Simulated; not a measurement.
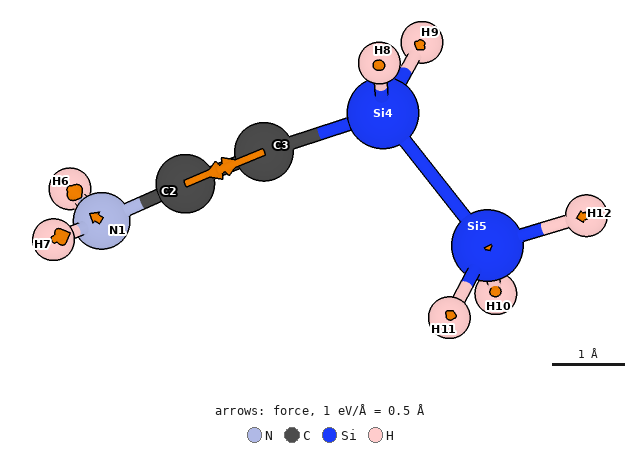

Starting geometry of C2H7NSi2 with the computed forces as orange arrows. Style: ball-and-stick. Shown from a free direction.

The start comes from PBE-D4/def2-SVP.

The calculation used RKS PBE0-D4/def2-TZVP. (force threshold 0.005 eV/Å; at most 150 steps)

**What follows when this structure is relaxed?**

It isn't relaxed: the largest force vector, on C3, is 1.91 eV/Å. The final displacements have little in common with the starting forces (cosine between the two patterns 0.19). The energy falls by 1.74 kcal/mol in 27 accepted moves (29 points after the start). The largest force component goes from 1.9 to 0.004 eV/Å. The line search rejected the trial steps at points 5, 7 of the run, counted from 0. H7 moves most after the best rigid fit: 0.99 Å. By element the largest moves are H 0.99 Å, N 0.16 Å, C 0.10 Å, Si 0.10 Å. Some distances before and after: C2–C3 1.238 → 1.214 Å, Si4–H8 1.509 → 1.489 Å, Si4–Si5 2.357 → 2.341 Å, C3–Si4 1.821 → 1.804 Å. Among the angles between lasting bonds that change: C3–Si4–Si5 110.3° → 108.1°. The run took 94 s on 4 threads of Arm Neoverse V2, with other jobs on the host.
